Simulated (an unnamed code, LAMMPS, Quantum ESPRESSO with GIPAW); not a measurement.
# Melt-quench, DFT and GIPAW on a model lanthanum aluminosilicate glass, part 2 of 3

LAMMPS, the unnamed code and Quantum ESPRESSO with GIPAW; PBE.

So far. Step 1 (A classical quench): After the quench: divalent ions replaced, three for two, by La3.

**2. Relaxing the model (continued)**

Level of this step: DFT, PBE, plane waves, PAW, scalar-relativistic, relaxation; PAW set soft_1 (unnamed code).

The steps of the relaxation (22 of 24):

```csv
step,energy less that of the first step (eV),largest force component (eV/Å),pressure (GPa),volume (Å³)
1,0.0000,4.2026,3.48,359.88
2,-2.3975,1.9979,1.84,360.14
3,-3.5866,0.6619,0.27,358.01
4,-4.0449,0.5207,-0.76,356.59
5,-4.3445,0.5491,-0.02,351.84
6,-4.4376,0.6016,0.52,350.95
8,-4.5553,0.2589,0.06,355.31
9,-4.5598,0.3198,0.14,357.08
10,-4.5723,0.0885,0.01,356.87
11,-4.5727,0.2176,0.01,357.91
12,-4.5781,0.0701,-0.01,358.11
13,-4.5810,0.0753,-0.04,358.54
14,-4.5865,0.1423,-0.27,359.23
15,-4.5919,0.1737,-0.24,358.76
16,-4.5971,0.0989,0.17,357.51
17,-4.5960,0.1041,-0.05,357.63
19,-4.5991,0.0420,-0.05,357.97
20,-4.5999,0.0173,0.00,357.80
21*,-4.6648,0.0186,0.25,357.80
22,-4.6625,0.1189,0.29,359.00
23,-4.6694,0.0364,0.03,358.96
24*,-4.6717,0.0365,0.04,358.96
```

Relaxation steps marked * repeat the geometry before them on a plane-wave basis chosen anew for their cell, so energy and pressure can jump there. Other such steps can lie between the rows shown. Relaxation steps 7, 17, 22 were tried and not accepted.

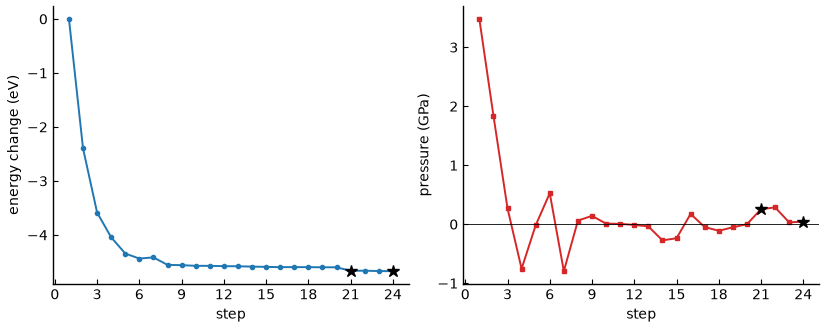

Energy and pressure along the relaxation. Stars mark steps on a basis chosen anew.

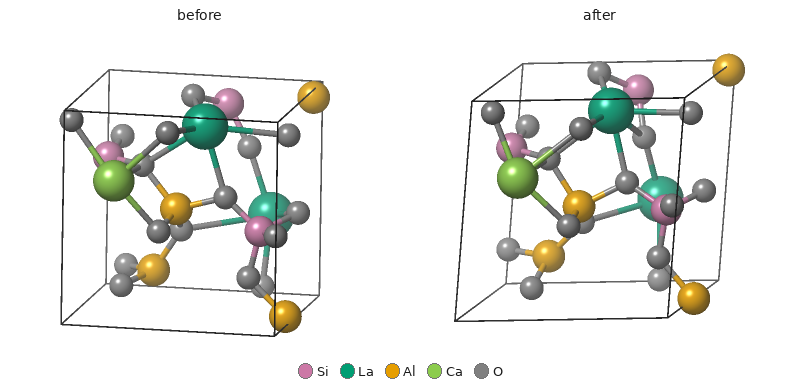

Before and after, at one scale. Bonds to atoms that aren't drawn are left out.

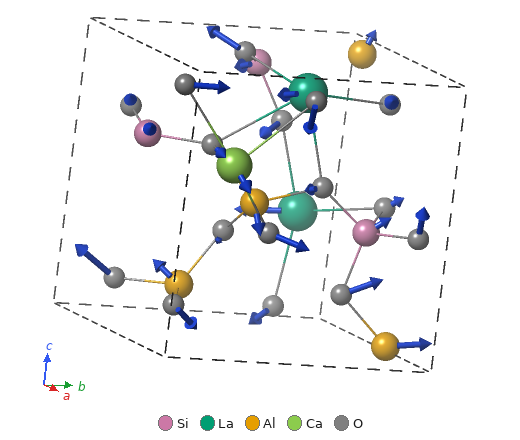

Displacements in the relaxation, exaggerated, measured against the changing cell; the longest in the cell stands for 0.72 Å. Bonds to atoms that aren't drawn are left out.

```csv
cell as run,before,after,change
a (Å),7.113,6.981,-1.9 %
b (Å),7.113,7.054,-0.8 %
c (Å),7.113,7.369,+3.6 %
α (°),90.00,82.61,-8.2 %
β (°),90.00,89.17,-0.9 %
γ (°),90.00,93.82,+4.2 %
volume (Å³/atom),13.84,13.81,-0.3 %
```

The atoms that moved most (Å, as changes of fractional coordinates times the final cell):

```csv
atom,dx,dy,dz,length
O15,0.104,-0.596,0.384,0.716
O11,-0.440,0.148,-0.459,0.653
La5,-0.328,-0.550,-0.070,0.645
O22,-0.546,-0.280,0.177,0.638
O25,0.327,-0.379,-0.146,0.522
O18,-0.169,0.389,-0.285,0.511
O24,0.127,0.487,0.011,0.503
O14,0.303,0.382,-0.116,0.501
```

Final coordinates:

```xyz
26
Lattice="6.9767 -0.2363 0.0594 -0.2363 7.0348 0.4654 0.0594 0.4654 7.3537" Properties=species:S:1:pos:R:3 pbc="T T T"
Si    3.1291    0.7708    5.1417
Si    4.3715    6.2077    3.6333
Si    0.5691    4.4283    6.7937
La    3.8522    4.2160    6.7141
La    0.5690    5.2230    3.2068
Al    4.1506    3.2543    3.5379
Al    2.2632    1.8800    1.4514
Al    4.3860    7.1737    0.7399
Al    0.6054    7.4340    7.6306
Ca    6.4958    1.6804    4.8449
O     6.0548    3.6721    6.5080
O     3.5610    6.8109    6.7333
O     3.9767    4.8068    4.3887
O     5.9034    3.2772    3.2237
O     1.3981    0.3499    1.4204
O     1.5765    0.9633    5.5813
O     0.5092    5.2107    0.5261
O     3.8501    1.6580    0.6785
O     2.5944    3.0643    2.7129
O     5.8448    6.7027    4.0868
O     3.9897    2.1871    5.0402
O     1.5826    3.3268    7.4953
O     3.0888    7.1914    4.0822
O     6.2367    0.7645    6.9103
O     1.3262    4.8031    5.3885
O     4.2831    5.9574    2.0223
```

**3. Electric field gradients**

Nuclei with spin above ½ feel the field gradient, which sets the width and offset of their lines. It is a ground-state property, so one SCF run gives it.

This step: DFT, PBE, plane waves, PAW, scalar-relativistic, field gradients; PAW set soft_1, on the relaxed atoms.

input.yaml reads:

```yaml
crystal:
  lattice:
    - [6.97668865, -0.2363168, 0.05943638]
    - [-0.2363168, 7.03476616, 0.46540169]
    - [0.05943638, 0.46540169, 7.35370857]
  atoms:
    - { symbol: Si, position: [0.44529961, 0.0788439, 0.69061093] }
    - { symbol: Si, position: [0.65255751, 0.87568832, 0.43337867] }
[... 18 atom lines left out ...]
    - { symbol: O, position: [0.57591502, 0.28640512, 0.66261063] }
    - { symbol: O, position: [0.23246556, 0.41514439, 0.99110555] }
    - { symbol: O, position: [0.47264142, 1.00587698, 0.48764152] }
    - { symbol: O, position: [0.88864102, 0.0771562, 0.92763131] }
    - { symbol: O, position: [0.20601665, 0.64401922, 0.69033722] }
    - { symbol: O, position: [0.64100236, 0.85411357, 0.21577141] }
  symmetry: { detect: false }
kpoints:
  mp_grid: { grid: [2, 2, 2] }
scf:
  occupations: { method: fixed }
hamiltonian:
  xc: pbe
  pseudopotentials: { kind: paw, frozen_core: stored, paw: { folder: soft_1 } }
output:
  forces: true
  stress: true
  efg:
    quadrupole_moments_barn: { La: 0.206, Al: 0.1466, Ca: -0.0408, O: -0.02558 }
  write_density: true
  write_potential: true
  elf: true
  volumetric_format: npy
```

Run with:

```bash
$ dft run input.yaml --threads 4 --pin off --max-ram 14336MiB --backend cpu --events-out ev --progress --plain --runs-dir out
```

Numbers of over 12 decimals in the logs are rounded to 6 here.

The log of the run:

```text
[... set-up, SCF cycles and energies left out ...]
--- PAW observables at the nuclei: V_zz in 10²¹ V/m², potentials from the cell's mean, atoms counted from 1 ---
  atom   1  Si V_zz =    -1.925076   η = 0.7649   by run symmetry: not_imposed
            electrostatic potential = -1357.115900 V   contact ρ = none
  atom   2  Si V_zz =    +2.383538   η = 0.7532   by run symmetry: not_imposed
            electrostatic potential = -1357.659826 V   contact ρ = none
  atom   3  Si V_zz =    +1.889075   η = 0.7892   by run symmetry: not_imposed
            electrostatic potential = -1358.161316 V   contact ρ = none
  atom   4  La V_zz =   +22.279549   η = 0.2078   by run symmetry: not_imposed   C_q = +110.9757 MHz
            electrostatic potential = -9871.651606 V   contact ρ = none
  atom   5  La V_zz =   -13.387576   η = 0.9820   by run symmetry: not_imposed   C_q = -66.6843 MHz
            electrostatic potential = -9871.373447 V   contact ρ = none
  atom   6  Al V_zz =    -4.040342   η = 0.3103   by run symmetry: not_imposed   C_q = -14.3221 MHz
            electrostatic potential = -1228.574548 V   contact ρ = none
  atom   7  Al V_zz =    -3.279954   η = 0.4541   by run symmetry: not_imposed   C_q = -11.6267 MHz
            electrostatic potential = -1229.078273 V   contact ρ = none
  atom   8  Al V_zz =    +2.277564   η = 0.8601   by run symmetry: not_imposed   C_q = +8.0734 MHz
            electrostatic potential = -1229.125971 V   contact ρ = none
  atom   9  Al V_zz =    -2.211255   η = 0.4727   by run symmetry: not_imposed   C_q = -7.8384 MHz
            electrostatic potential = -1228.932785 V   contact ρ = none
  atom  10  Ca V_zz =    -5.160301   η = 0.7235   by run symmetry: not_imposed   C_q = +5.0908 MHz
            electrostatic potential = -2214.598648 V   contact ρ = none
  atom  11  O  V_zz =    +4.942375   η = 0.5271   by run symmetry: not_imposed   C_q = -3.0570 MHz
            electrostatic potential = -622.668117 V   contact ρ = none
  atom  12  O  V_zz =    -5.552829   η = 0.9881   by run symmetry: not_imposed   C_q = +3.4345 MHz
            electrostatic potential = -621.631348 V   contact ρ = none
  atom  13  O  V_zz =    -5.783234   η = 0.9909   by run symmetry: not_imposed   C_q = +3.5771 MHz
            electrostatic potential = -621.920605 V   contact ρ = none
  atom  14  O  V_zz =    +3.986421   η = 0.5781   by run symmetry: not_imposed   C_q = -2.4657 MHz
            electrostatic potential = -622.855369 V   contact ρ = none
  atom  15  O  V_zz =    -4.218310   η = 0.3959   by run symmetry: not_imposed   C_q = +2.6091 MHz
            electrostatic potential = -622.485262 V   contact ρ = none
  atom  16  O  V_zz =    +6.233293   η = 0.6493   by run symmetry: not_imposed   C_q = -3.8554 MHz
            electrostatic potential = -621.603349 V   contact ρ = none
  atom  17  O  V_zz =    +5.377529   η = 0.7841   by run symmetry: not_imposed   C_q = -3.3261 MHz
            electrostatic potential = -621.997185 V   contact ρ = none
  atom  18  O  V_zz =    +3.056182   η = 0.7153   by run symmetry: not_imposed   C_q = -1.8903 MHz
            electrostatic potential = -622.519593 V   contact ρ = none
  atom  19  O  V_zz =    +3.856127   η = 0.8587   by run symmetry: not_imposed   C_q = -2.3851 MHz
            electrostatic potential = -622.419959 V   contact ρ = none
  atom  20  O  V_zz =    +4.741787   η = 0.9724   by run symmetry: not_imposed   C_q = -2.9329 MHz
            electrostatic potential = -622.382853 V   contact ρ = none
  atom  21  O  V_zz =    +5.909428   η = 0.1939   by run symmetry: not_imposed   C_q = -3.6551 MHz
            electrostatic potential = -621.388475 V   contact ρ = none
  atom  22  O  V_zz =    +6.481720   η = 0.4569   by run symmetry: not_imposed   C_q = -4.0091 MHz
            electrostatic potential = -622.092858 V   contact ρ = none
  atom  23  O  V_zz =    +7.915137   η = 0.6583   by run symmetry: not_imposed   C_q = -4.8957 MHz
            electrostatic potential = -621.222422 V   contact ρ = none
  atom  24  O  V_zz =    +3.654927   η = 0.8593   by run symmetry: not_imposed   C_q = -2.2607 MHz
            electrostatic potential = -622.938755 V   contact ρ = none
  atom  25  O  V_zz =    +4.027589   η = 0.1509   by run symmetry: not_imposed   C_q = -2.4912 MHz
            electrostatic potential = -622.640786 V   contact ρ = none
  atom  26  O  V_zz =    +5.744647   η = 0.7334   by run symmetry: not_imposed   C_q = -3.5532 MHz
            electrostatic potential = -621.930367 V   contact ρ = none
--- Band table (eV; the first three rows and the last of 8) ---
[...]
```

Elapsed: 9.4 s, on 4 threads of Arm Neoverse V2, shared host; peak memory 0.95 GiB.

The largest coupling is 111.0 MHz, on La4 (La[7]).

**4. The SCF step for GIPAW**

The magnetic response is built on the occupied wave functions of its own program, converged tightly since errors pass straight into the currents.

A patched development version of Quantum ESPRESSO. The PAW files were made with ld1.x from the pslibrary 1.0.0 recipes, with GIPAW reconstruction switched on.

scf.in reads:

```
&control
  calculation = 'scf'
  prefix = 'x'
  outdir = './tmp/'
  pseudo_dir = './'
/
&system
  ibrav = 0
  nat = 26
  ntyp = 5
  ecutwfc = 75
  ecutrho = 540
  nbnd = 76
  nosym = .true.
/
&electrons
  conv_thr = 1.0d-09
  mixing_beta = 0.7
  electron_maxstep = 100
/
ATOMIC_SPECIES
  Si 28.085 Si.pbe-n-kjpaw_psl.1.0.0-gipaw.UPF
  La 138.905 La.pbe-spfn-kjpaw_psl.1.0.0-gipaw.UPF
  Al 26.982 Al.pbe-n-kjpaw_psl.1.0.0-gipaw.UPF
  Ca 40.078 Ca.pbe-spn-kjpaw_psl.1.0.0-gipaw.UPF
  O 15.999 O.pbe-n-kjpaw_psl.1.0.0-gipaw.UPF
CELL_PARAMETERS angstrom
  6.97668865 -0.23631680 0.05943638
  -0.23631680 7.03476616 0.46540169
  0.05943638 0.46540169 7.35370857
ATOMIC_POSITIONS crystal
  Si 0.44529961 0.07884390 0.69061093
  Si 0.65255751 0.87568832 0.43337867
  Si 0.09345774 0.57395620 0.88677149
  La 0.56370820 0.56049678 0.87299005
  La 0.10262364 0.72012393 0.38967485
  Al 0.60646341 0.45337414 0.44751372
  Al 0.33191094 0.26663452 0.17781172
  Al 0.66363879 1.04010142 0.02942590
  Al 0.11222264 0.99610337 0.97370020
  Ca 0.93337054 0.22808865 0.63685833
  O 0.87743251 0.49546842 0.84654587
  O 0.53464289 0.92973842 0.85246751
  O 0.58788927 0.66666846 0.54985130
  O 0.85859268 0.46811742 0.40180565
  O 0.20027195 0.04398235 0.18875206
  O 0.22278090 0.09472012 0.75118193
  O 0.09792955 0.74241981 0.02375955
  O 0.55970474 0.24973099 0.07193235
  O 0.38341758 0.42605139 0.33885129
  O 0.86575690 0.94955390 0.48865100
  O 0.57591502 0.28640512 0.66261063
  O 0.23246556 0.41514439 0.99110555
  O 0.47264142 1.00587698 0.48764152
  O 0.88864102 0.07715620 0.92763131
  O 0.20601665 0.64401922 0.69033722
  O 0.64100236 0.85411357 0.21577141
K_POINTS automatic
  2 2 2 1 1 1
```

Run with:

```bash
$ mpirun -np 4 pw.x -nk 2 -in scf.in > scf.out
```

The log of the run:

```text
bravais-lattice index     =            0
     lattice parameter (alat)  =      13.1921  a.u.
     unit-cell volume          =    2422.3529 (a.u.)^3
     number of atoms/cell      =           26
     number of atomic types    =            5
     number of electrons       =       152.00
     number of Kohn-Sham states=           76
     kinetic-energy cutoff     =      75.0000  Ry
     charge density cutoff     =     540.0000  Ry
     scf convergence threshold =      1.0E-09
     mixing beta               =       0.7000
     number of iterations used =            8  plain     mixing
     Exchange-correlation= SLA-PW-PBX-PBC
                           (   1   4   3   4   0   0   0)
[...]
Si                4.00    28.08500     Si( 1.00)
     La               11.00   138.90500     La( 1.00)
     Al                3.00    26.98200     Al( 1.00)
     Ca               10.00    40.07800     Ca( 1.00)
     O                 6.00    15.99900     O ( 1.00)

     No symmetry found
[...]
number of k points=     4
[...]
Dense  grid:   513371 G-vectors     FFT dimensions: ( 100, 100, 108)

     Smooth grid:   212633 G-vectors     FFT dimensions: (  75,  75,  80)

     Check: negative core charge=   -0.000001

     Initial potential from superposition of free atoms

     starting charge     151.9248, renormalised to     152.0000
     Starting wfcs are  140 randomized atomic wfcs

     Self-consistent Calculation

     iteration #  1     ecut=    75.00 Ry     beta= 0.70
     Davidson diagonalization with overlap
     ethr =  1.00E-02,  avg # of iterations =  2.0

     total energy              =   -2013.27155636 Ry
     estimated scf accuracy    <       8.49608033 Ry

     iteration #  2     ecut=    75.00 Ry     beta= 0.70
     Davidson diagonalization with overlap
     ethr =  5.59E-03,  avg # of iterations =  5.2

     total energy              =   -2017.21335406 Ry
     estimated scf accuracy    <       5.32919752 Ry

     iteration #  3     ecut=    75.00 Ry     beta= 0.70
     Davidson diagonalization with overlap
     ethr =  3.51E-03,  avg # of iterations =  2.0

     total energy              =   -2016.82470942 Ry
     estimated scf accuracy    <       1.42230378 Ry

     iteration #  4     ecut=    75.00 Ry     beta= 0.70
     Davidson diagonalization with overlap
     ethr =  9.36E-04,  avg # of iterations =  6.8

     total energy              =   -2018.25402943 Ry
     estimated scf accuracy    <       0.93981407 Ry

     iteration #  5     ecut=    75.00 Ry     beta= 0.70
     Davidson diagonalization with overlap
     ethr =  6.18E-04,  avg # of iterations =  1.5

     total energy              =   -2017.80951518 Ry
     estimated scf accuracy    <       0.59127848 Ry

     iteration #  6     ecut=    75.00 Ry     beta= 0.70
     Davidson diagonalization with overlap
     ethr =  3.89E-04,  avg # of iterations = 11.0

     total energy              =   -2018.31280849 Ry
     estimated scf accuracy    <       2.15939666 Ry

[...]
c_bands:  1 eigenvalues not converged
     c_bands: 1 eigenvalues not converged on the other pools
[...]
total energy              =   -2018.21093018 Ry
[...]
iteration # 42     ecut=    75.00 Ry     beta= 0.70
     Davidson diagonalization with overlap
     ethr =  2.95E-12,  avg # of iterations =  1.8

     total energy              =   -2018.21093018 Ry
     estimated scf accuracy    <          7.5E-09 Ry

     iteration # 43     ecut=    75.00 Ry     beta= 0.70
     Davidson diagonalization with overlap
     ethr =  2.95E-12,  avg # of iterations =  7.5

     total energy              =   -2018.21093018 Ry
     estimated scf accuracy    <          1.6E-09 Ry

     iteration # 44     ecut=    75.00 Ry     beta= 0.70
     Davidson diagonalization with overlap
     ethr =  1.05E-12,  avg # of iterations =  2.5

     End of self-consistent calculation
     [one-electron energies left out]

!    total energy              =   -2018.21093018 Ry
     total all-electron energy =    -41429.046588 Ry
     estimated scf accuracy    <          7.1E-10 Ry

     The total energy is the sum of the following terms:
     one-electron contribution =    -280.44559851 Ry
     hartree contribution      =     231.43782398 Ry
     xc contribution           =    -308.83193341 Ry
     ewald contribution        =    -534.34510965 Ry
     one-center paw contrib.   =   -1126.02611259 Ry

     convergence has been achieved in  44 iterations
[...]
JOB DONE.
```

(Part 2 of 3 ends here.)

[Banner, clock, file and message-heading lines were taken out of the pw.x and gipaw.x logs.]

[Logs are printed without paths, hosts, clocks, repeated set-up lines and the standing remarks that a program may print on its own settings, such as how far it seeks lower states.]

[Hosts, paths, dates, database ids (printed as entryN), source tags and the programs' standing remarks are cut or masked in the printed files.]

[Where a shifted k mesh is named, it is that of the shielding runs; field gradients and relaxations by the unnamed code can have run on the unshifted mesh.]

[This study's Quantum ESPRESSO runs used a patched development version (8.0dev).]
